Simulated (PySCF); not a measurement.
**C₄H₃FO₂S (SMILES C[C]1OC(=S)O[C+]1F) (charge +1, doublet): density, localisation and related maps**

Input

```
{"job": {"kind": "epr", "basis": "pcH-1"}, "charge": 1, "multiplicity": 2}
C     -1.564910    -0.711213    -0.177782
C     -0.248760    -0.092054    -0.020500
O      0.903090    -0.791012    -0.218292
C      1.934300     0.016578    -0.013001
S      3.530432    -0.422279    -0.143865
O      1.506405     1.232425     0.315319
C      0.157077     1.177990     0.316023
F     -0.510495     2.241358     0.609855
H     -1.595607    -1.673887     0.335569
H     -1.764525    -0.922494    -1.232414
H     -2.341583    -0.052742     0.203125
```

Launched as:

```sh
OMP_NUM_THREADS=1 python probes_run.py task.json out
```

Geometry: GFN2-xTB.

The calculation used UKS B3LYP, pcH-1 on C F H O S, non-relativistic, mean-field spin-orbit, GIAO in PySCF 2.14.0, density-fitted response routines.

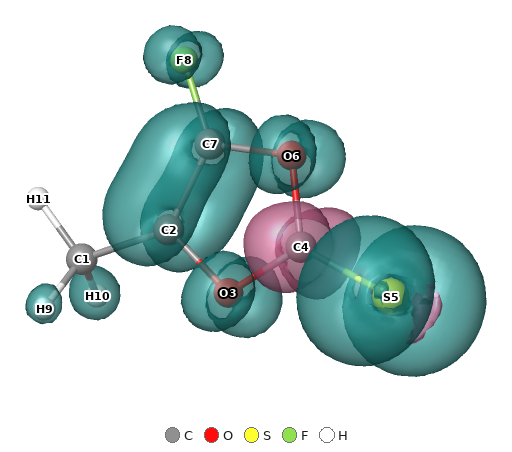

Figure 1. Isosurfaces of the spin density (α minus β) at +0.015 (teal) and −0.015 e/Å³ (pink), seen at a tilt.

**Describe the spin distribution.**

The unpaired spin (1 electron) lies mostly on S5 (about 0.5), C2 (about 0.1), C7 (about 0.1), O3 (about 0.1) and O6 (about 0.1), in electrons by Hirshfeld's partition, with opposite, polarisation-induced spin on C4.

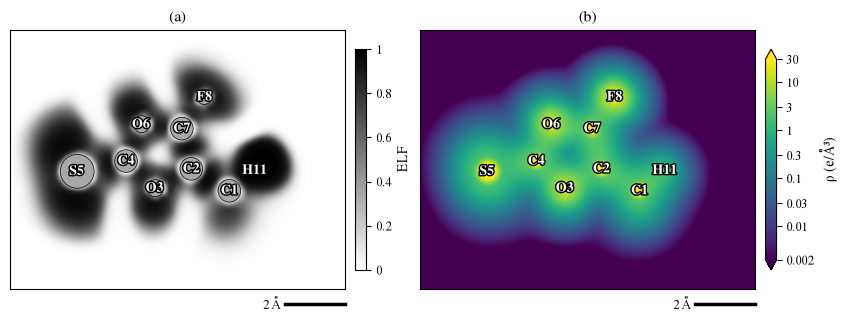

Figure 2. (a) ELF; (b) total electron density on the plane of atoms C2, O3 and C4. Grey discs cover the atomic cores in the ELF map.

**Read the bonding off the picture.**

- The section cuts through C, O, S, F and H sites.
- C–F (1.29 Å): ρ at the midpoint is about 2.6 e/Å³; the ELF peaks at about 0.85 between the atoms, as expected for a shared but strongly polarised pair.
- C–O (1.33 Å): ρ at the midpoint is about 2.5 e/Å³; the ELF peaks at about 0.90 between the atoms, as expected for a polar covalent bond.
- C–C (1.38 Å): ρ at the midpoint is about 2.2 e/Å³; the ELF peaks at about 0.95 between the atoms (localised, covalent bonding).
- C–S (1.66 Å): ρ is about 1.5 e/Å³ halfway; the ELF peaks at about 0.90 between the atoms: a covalent bond.
- C–H (1.09 Å): ρ is about 2 e/Å³ halfway; the ELF climbs to about 1 towards the hydrogen, as it does in any bond to H (a covalent bond by its length).
- The ELF also peaks beside O3, S5, O6 and F8, away from the bonds: non-bonding electrons, paired or unpaired.

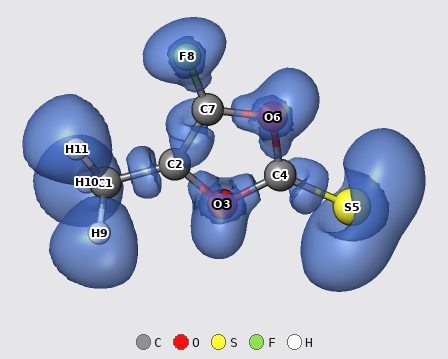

Figure 3. Isosurface of the ELF at 0.75 (blue), seen at a tilt. Core shells and regions of very low density are left out.

**Describe the localisation domains.**

The surface consists of two regions between bonded C–C atoms (shared pairs), one region between bonded C–S atoms (shared pairs), three regions around hydrogen nuclei, one region on F in which the atom's valence shell and bonds are merged, two regions on O in which the atom's valence shell and bonds are merged and one ring or bowl of non-bonding electrons around S.

The PySCF run behind this (11 atoms in its input) took 44 s on one thread of Arm Neoverse V2, with a peak memory of 0.92 GiB. The host was shared with other jobs.
